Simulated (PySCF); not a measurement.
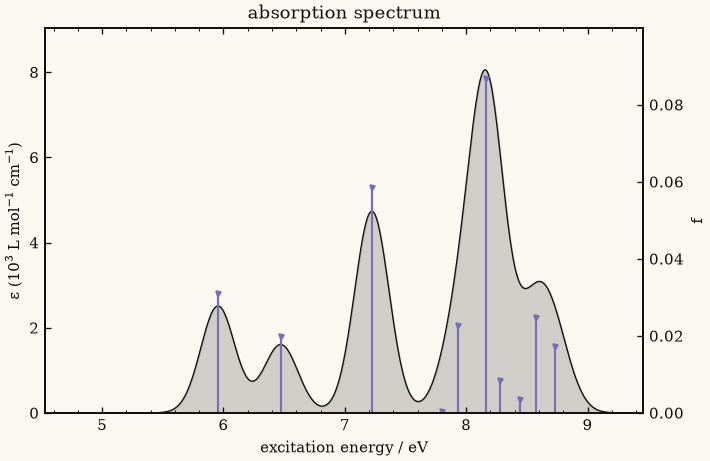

Vertical TDHF excitations, HF/def2-SVPD with PySCF, at a PBE0-D3(BJ)/def2-SVP geometry (no frequency check), gas phase. Only the first 10 singlet excitations are included; each is broadened by a Gaussian of 1/e half-width 0.20 eV. Sticks give oscillator strengths (right axis).

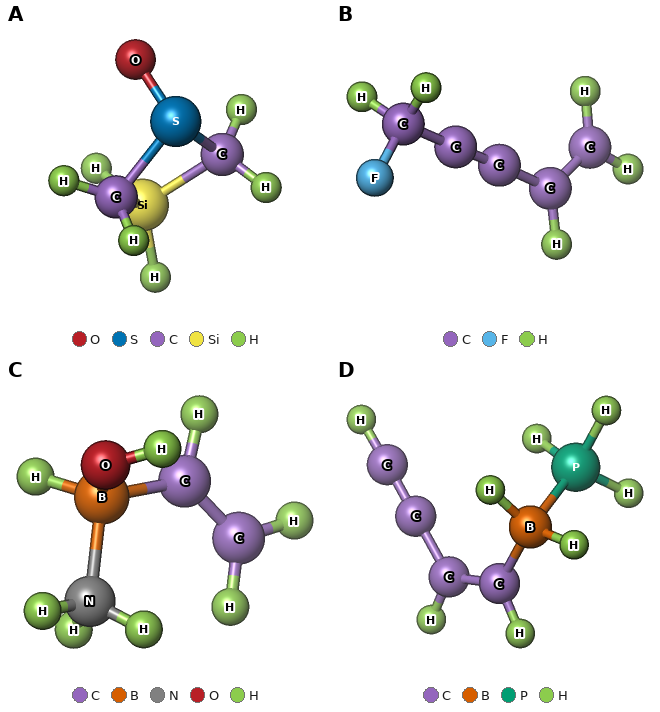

Whose absorption spectrum is this? Choose among the lettered structures.

Structure A, C₂H₆OSSi, SMILES O=S1C[SiH2]C1. Its lowest singlet lies at 5.95 eV (f = 0.031) and the brightest of those computed is S6 at 8.16 eV (152 nm), f = 0.087, mixed, the largest part being HOMO−1 → LUMO (33 %).

Caveats: core orbitals are frozen in the response.

Run times: 4 timed runs behind this (TDDFT HF/def2-SVPD; inputs of 11 to 14 atoms) took 10 to 17 s of wall time each, on one thread of Arm Neoverse V1. The hosts were shared with other jobs.
